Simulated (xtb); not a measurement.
Calculation of the molecule and its ions, with input and output: GePH₃F₂ (part 1 of 2)

- system: GePH₃F₂, SMILES F[P](F)[GeH3]
- method: GFN1-xTB (xtb 6.7.1)

The geometry was optimised with GFN2-xTB.

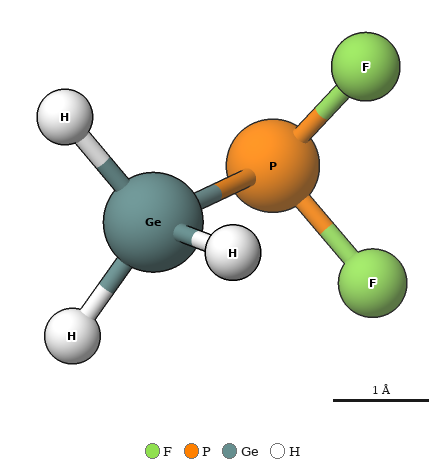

Figure 1. The input geometry (ball-and-stick view, seen at a tilt). Sticks mark near contacts. Bond lengths as drawn: F–P 1.63 Å, Ge–H 1.50 Å and Ge–P 2.36 Å.

**The input (coord)**
```
$coord
      2.738364332673     -1.635274501945      2.720204064615  f
      1.607306555300     -2.486955169052     -0.006727425004  p
     -0.815284541947     -3.927115448630      1.217304877700  f
     -0.521186465172      1.340590610071     -0.811731856833  ge
     -2.282978131160      1.058851342150     -3.006233010838  h
     -2.042926221549      2.271772055241      1.384696817820  h
      1.316704471855      3.378131112165     -1.497513467460  h
$end
```

Machine: 1 thread of Intel Xeon @ 2.50GHz (Skylake/Cascade Lake), 189 GiB of memory available, shared host.

Launched with:
```bash
xtb coord --acc 1 --vipea -c 0 --parallel 1 > run.log 2> xtb.err
```

**Output**
```
* xtb version 6.7.1
   ID    Z sym.   atoms
    1    9 f      1, 3
    2   15 p      2
    3   32 ge     4
    4    1 h      5-7

           -------------------------------------------------
          |                Calculation Setup                |
           -------------------------------------------------

          program call               : xtb coord --acc 1 --vipea -c 0 --parallel 1
          coordinate file            : coord
          omp threads                :                     1

           -------------------------------------------------
          |                 G F N 1 - x T B                 |
           -------------------------------------------------

      * Hamiltonian:
        H0-scaling (s, p, d)           1.850000    2.250000    2.000000
        zeta-weighting                 0.000000
      * Dispersion:
        s8                             2.400000
        a1                             0.630000
        a2                             5.000000
        s9                             0.000000
      * Repulsion:
        kExp                           1.500000
        rExp                           1.000000
      * Coulomb:
        alpha                          2.000000
        third order                    atomic
        anisotropic                    false
      * Halogen bond correction:
        rad-scale                      1.300000
        damping                        0.440000

          ...................................................
          :                      SETUP                      :
          :.................................................:
          :  # basis functions                  34          :
          :  # atomic orbitals                  32          :
          :  # shells                           16          :
          :  # electrons                        26          :
          :  # halogen bonds                     0          :
          :  max. iterations                   250          :
          :  Hamiltonian                  GFN1-xTB          :
          :  restarted?                      false          :
          :  GBSA solvation                  false          :
          :  PC potential                    false          :
          :  electronic temp.          300.0000000     K    :
          :  accuracy                    1.0000000          :
          :  -> integral cutoff          0.2500000E+02      :
          :  -> integral neglect         0.1000000E-07      :
          :  -> SCF convergence          0.1000000E-05 Eh   :
          :  -> wf. convergence          0.2000000E-04 e    :
          :  Broyden damping             0.4000000          :
          :  net charge                          0          :
          :  unpaired electrons                  0          :
          ...................................................

 iter      E             dE          RMSdq      gap      omega  full diag
   1    -16.2611594 -0.162612E+02  0.557E+00    3.79       0.0  T
   2    -16.2864741 -0.253147E-01  0.250E+00    3.08       1.0  T
   3    -16.1156701  0.170804E+00  0.351E+00    3.17       1.0  T
   4    -16.3261597 -0.210490E+00  0.726E-01    3.13       1.0  T
   5    -16.3272109 -0.105127E-02  0.410E-01    3.04       1.0  T
   6    -16.3294614 -0.225052E-02  0.936E-02    3.07       1.0  T
   7    -16.3296039 -0.142496E-03  0.278E-02    3.08       1.4  T
   8    -16.3296156 -0.116328E-04  0.292E-03    3.07      12.9  T
   9    -16.3296156 -0.584689E-07  0.833E-04    3.07      45.4  T
  10    -16.3296156 -0.453328E-08  0.724E-05    3.07     522.0  T
  11    -16.3296156 -0.334737E-10  0.328E-05    3.07    1152.9  T

   *** convergence criteria satisfied after 11 iterations ***

         #    Occupation            Energy/Eh            Energy/eV
      -------------------------------------------------------------
         1        2.0000           -0.9150321             -24.8993
       ...           ...                  ...                  ...
         7        2.0000           -0.6080184             -16.5450
         8        2.0000           -0.5921916             -16.1144
         9        2.0000           -0.5764982             -15.6873
        10        2.0000           -0.5657711             -15.3954
        11        2.0000           -0.4959040             -13.4942
        12        2.0000           -0.4954246             -13.4812
        13        2.0000           -0.4405286             -11.9874 (HOMO)
        14                         -0.3275645              -8.9135 (LUMO)
        15                         -0.3035774              -8.2608
        16                         -0.2588598              -7.0439
        17                         -0.2560427              -6.9673
        18                         -0.1909504              -5.1960
       ...                                ...                  ...
        32                          0.6428932              17.4940
      -------------------------------------------------------------
                  HL-Gap            0.1129641 Eh            3.0739 eV
             Fermi-level           -0.3840465 Eh          -10.4504 eV

 SCC (total)                   0 d,  0 h,  0 min,  0.017 sec
 SCC setup                      ...        0 min,  0.000 sec (  1.016%)
 Dispersion                     ...        0 min,  0.000 sec (  0.294%)
 classical contributions        ...        0 min,  0.000 sec (  0.120%)
 integral evaluation            ...        0 min,  0.004 sec ( 23.622%)
 iterations                     ...        0 min,  0.005 sec ( 30.918%)
 molecular gradient             ...        0 min,  0.007 sec ( 42.050%)
 printout                       ...        0 min,  0.000 sec (  1.716%)

         :::::::::::::::::::::::::::::::::::::::::::::::::::::
         ::                     SUMMARY                     ::
         :::::::::::::::::::::::::::::::::::::::::::::::::::::
         :: total energy             -16.294405584866 Eh    ::
         :: gradient norm              0.026235928069 Eh/a0 ::
         :: HOMO-LUMO gap              3.073909654039 eV    ::
         ::.................................................::
         :: SCC energy               -16.329615631288 Eh    ::
         :: -> electrostatic           0.037761660333 Eh    ::
         :: repulsion energy           0.037153899813 Eh    ::
         :: dispersion energy         -0.001943853391 Eh    ::
         :: halogen bond corr.         0.000000000000 Eh    ::
         :: add. restraining           0.000000000000 Eh    ::
         :: total charge               0.000000000000 e     ::
         :::::::::::::::::::::::::::::::::::::::::::::::::::::

           -------------------------------------------------
          |        vertical delta SCC IP calculation        |
           -------------------------------------------------

 iter      E             dE          RMSdq      gap      omega  full diag
   1    -15.7221365 -0.157221E+02  0.212E+00    3.07       0.0  T
   2    -15.4673849  0.254752E+00  0.391E+00    2.52       1.0  T
   3    -15.7638277 -0.296443E+00  0.134E+00    2.70       1.0  T
   4    -15.7657541 -0.192636E-02  0.478E-01    2.62       1.0  T
   5    -15.7720794 -0.632532E-02  0.225E-01    2.55       1.0  T
   6    -15.7725478 -0.468377E-03  0.104E-01    2.60       1.0  T
   7    -15.7726667 -0.118963E-03  0.633E-02    2.61       1.0  T
   8    -15.7727077 -0.410138E-04  0.437E-02    2.61       1.0  T
   9    -15.7727404 -0.327091E-04  0.713E-03    2.60       5.3  T
  10    -15.7727408 -0.355967E-06  0.235E-03    2.61      16.1  T
  11    -15.7727409 -0.777984E-07  0.128E-03    2.61      29.6  T
  12    -15.7727409 -0.207889E-07  0.190E-04    2.61     198.8  T
  13    -15.7727409 -0.310646E-09  0.613E-05    2.61     616.8  T
     SCC iter.                  ...        0 min,  0.005 sec
     gradient                   ...        0 min,  0.007 sec
------------------------------------------------------------------------
empirical IP shift (eV):    4.8455
delta SCC IP (eV):   10.3078
------------------------------------------------------------------------
           -------------------------------------------------
          |        vertical delta SCC EA calculation        |
           -------------------------------------------------

 iter      E             dE          RMSdq      gap      omega  full diag
   1    -16.2863230 -0.162863E+02  0.390E+00    0.74       0.0  T
   2    -15.9067719  0.379551E+00  0.562E+00    0.07       1.0  T
   3    -16.4974425 -0.590671E+00  0.239E+00    0.66       1.0  T
   4    -16.5053403 -0.789780E-02  0.190E+00    0.51       1.0  T
   5    -16.5161660 -0.108257E-01  0.134E+00    0.47       1.0  T
   6    -16.5192359 -0.306995E-02  0.106E+00    0.48       1.0  T
   7    -16.5278557 -0.861982E-02  0.533E-01    0.48       1.0  T
   8    -16.5332379 -0.538213E-02  0.893E-01    0.44       1.0  T
   9    -16.5229411  0.102968E-01  0.895E-01    0.50       1.0  T
  10    -16.4128611  0.110080E+00  0.410E+00    0.21       1.0  T
  11    -16.0338849  0.378976E+00  0.108E+01    0.14       1.0  T
  12    -16.0683344 -0.344496E-01  0.861E+00    0.16       1.0  T
  13    -16.1738896 -0.105555E+00  0.128E+01    0.13       1.0  T
  14    -16.2835059 -0.109616E+00  0.599E+00    0.02       1.0  T
  15    -16.7003262 -0.416820E+00  0.155E+01    0.10       1.0  T
  16    -16.4164906  0.283836E+00  0.434E+00    0.22       1.0  T
  17    -16.6055203 -0.189030E+00  0.152E+01    0.11       1.0  T
  18    -16.0565885  0.548932E+00  0.989E+00    0.15       1.0  T
  19    -30.9523502 -0.148958E+02  0.300E+01    0.17       1.0  T
  20    -67.7124154 -0.367601E+02  0.430E+01    0.24       1.0  T
  21   -128.7584336 -0.610460E+02  0.527E+01    0.18       1.0  T
  22    -98.0200641  0.307384E+02  0.480E+01    0.18       1.0  T
  23   -101.7249144 -0.370485E+01  0.485E+01    0.17       1.0  T
  24   -116.0725475 -0.143476E+02  0.506E+01    0.17       1.0  T
  25   -106.0184175  0.100541E+02  0.491E+01    0.17       1.0  T
  26   -108.6833973 -0.266498E+01  0.495E+01    0.17       1.0  T
  27   -108.0883379  0.595059E+00  0.494E+01    0.17       1.0  T
  28    -76.1358566  0.319525E+02  0.448E+01    0.22       1.0  T
  29    -46.7259626  0.294099E+02  0.378E+01    0.15       1.0  T
  30    -20.4584281  0.262675E+02  0.227E+01    0.21       1.0  T
  31    -80.9909950 -0.605326E+02  0.450E+01    0.25       1.0  T
  32    -30.1613708  0.508296E+02  0.291E+01    0.26       1.0  T
  33    -16.1176491  0.140437E+02  0.904E+00    0.09       1.0  T
  34    -16.5979734 -0.480324E+00  0.359E+00    0.01       1.0  T
  35   -143.2758978 -0.126678E+03  0.431E+01    0.30       1.0  T
  36   -149.7188440 -0.644295E+01  0.408E+01    0.45       1.0  T
  37   -139.0674847  0.106514E+02  0.470E+01    2.10       1.0  T
  38   -150.1062479 -0.110388E+02  0.379E+01    0.27       1.0  T
  39    -17.3588912  0.132747E+03  0.136E+01    0.17       1.0  T
  40   -143.3774092 -0.126019E+03  0.454E+01    1.45       1.0  T
  41   -151.6689099 -0.829150E+01  0.414E+01    0.59       1.0  T
  42   -152.1082958 -0.439386E+00  0.376E+01    0.36       1.0  T
  43   -144.0878056  0.802049E+01  0.434E+01    1.52       1.0  T
  44   -149.3268704 -0.523906E+01  0.412E+01    1.13       1.0  T
  45   -149.5161228 -0.189252E+00  0.408E+01    1.10       1.0  T
  46   -147.4938121  0.202231E+01  0.415E+01    1.60       1.0  T
```

Time and hardware: the xtb run behind this (7 atoms in its input) took 0.23 s of wall time on one thread of Intel Xeon at 2.5 GHz (Skylake/Cascade Lake). The machine was shared, so the time is rough.
